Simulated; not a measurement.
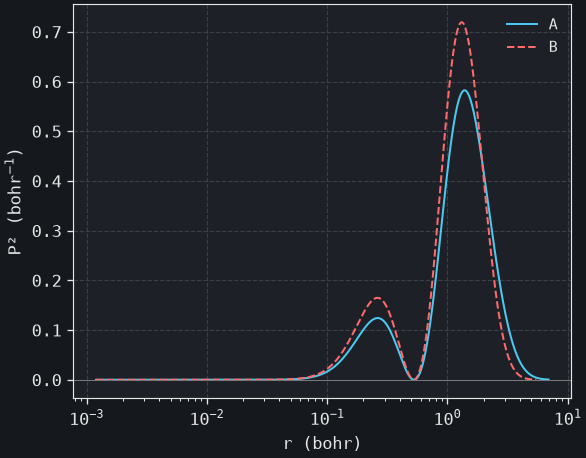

Two charge states of molybdenum were computed: Mo³⁺ in [Kr] 4d3 (high spin); Mo⁺ in [Kr] 4d5 (4d: 4 up, 1 down). The calculation used the in-house radial solver at this level: scalar-relativistic Kohn-Sham, PBEsol, spin-polarised, spherical densities, finite nucleus.

The plot shows P² of the 4d up orbital in both runs (large components where relativistic).

Assign A and B.

A is Mo⁺ in [Kr] 4d5 (4d: 4 up, 1 down) (⟨r⟩ = 1.87 bohr, eigenvalue −11.2 eV); B is Mo³⁺ in [Kr] 4d3 (high spin) (⟨r⟩ = 1.60 bohr, eigenvalue −33.9 eV). Fewer electrons screen less, so the orbital shrinks.

Time and hardware: of two timed runs behind this, the shorter needed 0.14 s of wall time and the longer 3.5 s, on one thread (processor not recorded).
